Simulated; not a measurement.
## Electronic structure of CH9NSi3 (SMILES N[SiH]1[SiH2]C1[SiH3]) in real space

Input file:

```
crystal:
  periodic: [false, false, false]
  atoms:
    - { symbol: "N", position_ang: [-1.8362, 1.6372, 0.2293] }
    - { symbol: Si, position_ang: [-0.9775, 0.4077, 0.8602] }
    - { symbol: Si, position_ang: [1.6051, 0.6712, 0.6098] }
    - { symbol: C, position_ang: [0.3586, 0.0613, -0.3499] }
    - { symbol: Si, position_ang: [0.493, -1.8012, -0.7401] }
    - { symbol: H, position_ang: [-2.259, 1.4349, -0.6921] }
    - { symbol: H, position_ang: [-1.265, 2.4947, 0.0559] }
    - { symbol: H, position_ang: [-1.6457, -0.8298, 1.1696] }
    - { symbol: H, position_ang: [2.0218, -0.0208, 1.9138] }
    - { symbol: H, position_ang: [1.726, 2.1493, 0.7608] }
    - { symbol: H, position_ang: [0.1511, 0.5528, -1.2752] }
    - { symbol: H, position_ang: [-0.77308, -2.27337, -1.40556] }
    - { symbol: H, position_ang: [0.66857, -2.45656, 0.527] }
    - { symbol: H, position_ang: [1.66848, -2.06766, -1.6004] }
basis:
  gaussian: { orbitals: "6-31G*" }
hamiltonian:
  xc: hf
relax:
  f_tol: 0.015
  max_steps: 40
output:
  orbitals: {}
```

Launched as:

```sh
dft run input.yaml --threads 1 --pin off --max-ram 2048MiB --backend cpu --events-out ev --progress --plain --runs-dir out
```

The fields are those of the relaxed geometry.

Theory: RHF/6-31G* in the program.

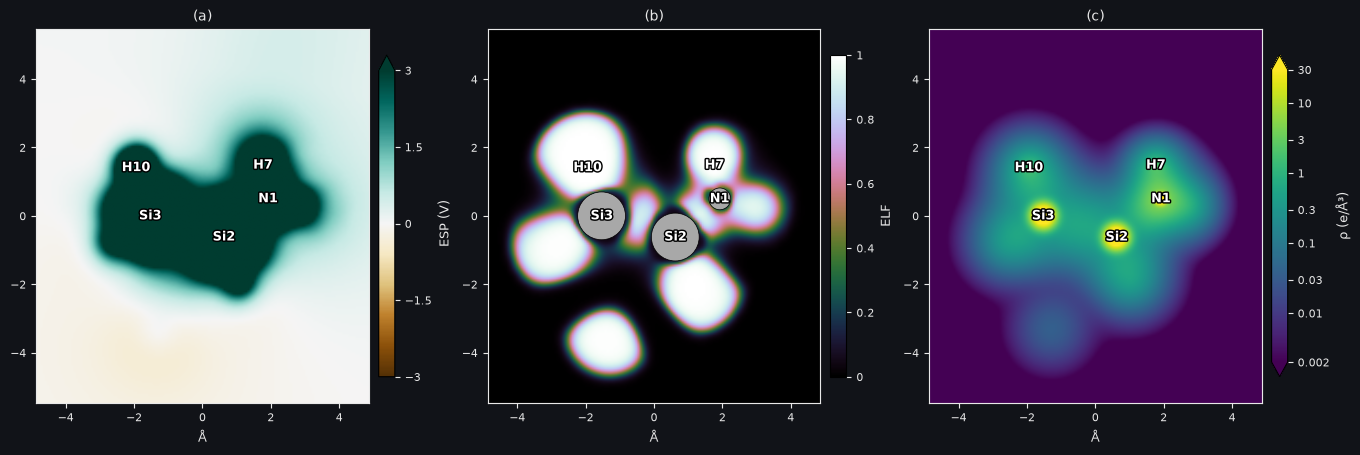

Figure 1. (a) electrostatic potential; (b) ELF; (c) total electron density on the plane of atoms N1, Si2 and Si3. Grey discs cover the atomic cores in the ELF map.

### Read the bonding off the picture.

The section cuts through N, Si and H sites. Si–N (1.72 Å): the density is about 1.1 e/Å³ at the midpoint; the ELF peaks at about 0.95 between the atoms, as expected for a polar covalent bond. Si–Si (2.24 Å): ρ is about 0.62 e/Å³ halfway; the ELF peaks at about 0.85 between the atoms (localised, covalent bonding). N–H (1.00 Å): the density is about 2.9 e/Å³ at the midpoint; the ELF climbs to about 1 towards the hydrogen, as it does in any bond to H; an ordinary covalent bond to hydrogen. Si–H (1.47 Å): the density is about 0.78 e/Å³ at the midpoint; the ELF climbs to about 1 towards the hydrogen. In this plane, outside the dense part of the molecule, the potential is most negative (−0.4 V) near H13, which lies off the plane.

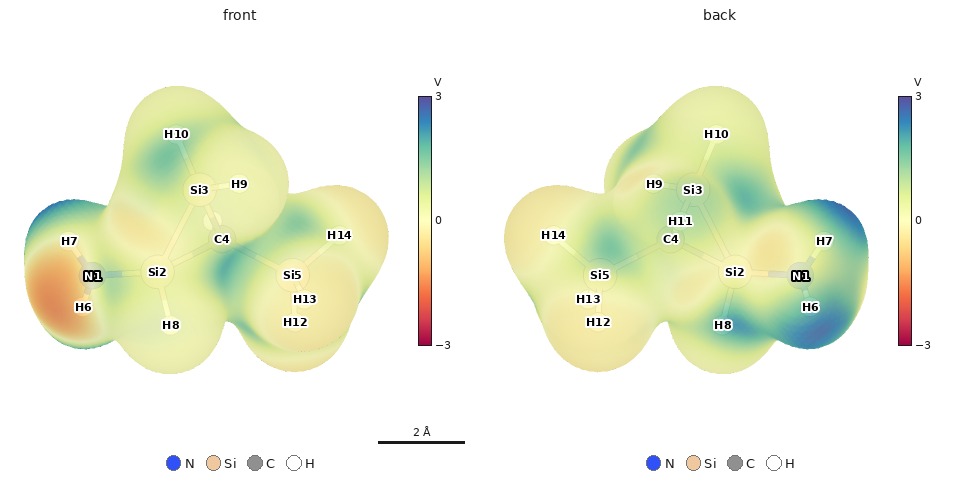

Figure 2. The electrostatic potential painted on the density surface at 0.004 e/bohr³, seen from the front and from behind; the colour scale runs from red (negative) to blue (positive).

### Where is the surface potential most negative and most positive?

The most negative region (about −1.4 V, or −32 kcal/mol for a unit charge) lies over N1, the most positive (about +2.6 V, or +60 kcal/mol for a unit charge) over H6 and H7. N1 is a likely acceptor of a hydrogen bond.

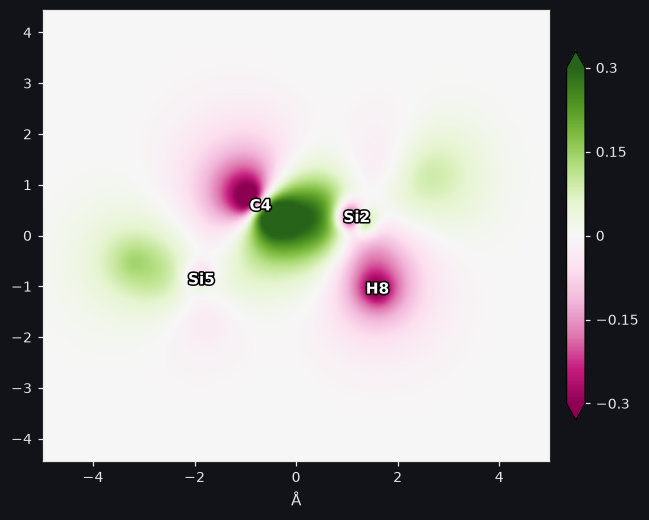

Figure 3. The HOMO−1 on the plane of atoms C4, Si2 and H8 (values in Å⁻³ᐟ²; the overall sign is arbitrary).

### Where does this orbital lie, and at what energy?

By Hirshfeld shares it lies mainly on C4 (about 35 %), Si3 (about 15 %), N1 (about 15 %) and Si2 (about 10 %). Its energy is −9.91 eV.

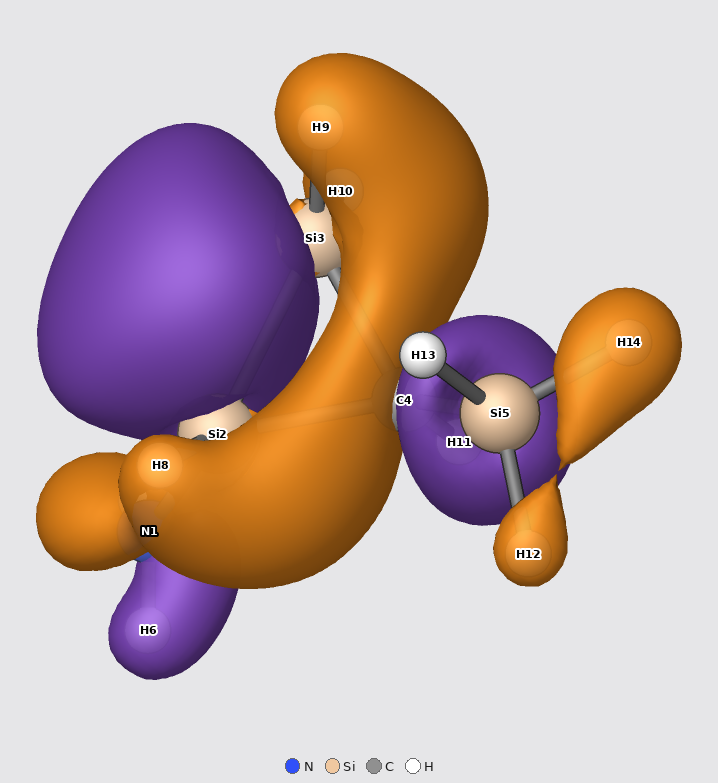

Figure 4. The HOMO at ±0.06 Å⁻³ᐟ² (orange and purple are the two phases), seen at an oblique angle.

### Where does this orbital lie, and at what energy?

Its weight (Hirshfeld) is mainly on Si3 (about 35 %), Si2 (about 30 %) and C4 (about 15 %). Its energy is −8.73 eV.

Timing: the run behind this (14 atoms in its input) took 47 s on one thread (processor not recorded). The program was a development build.
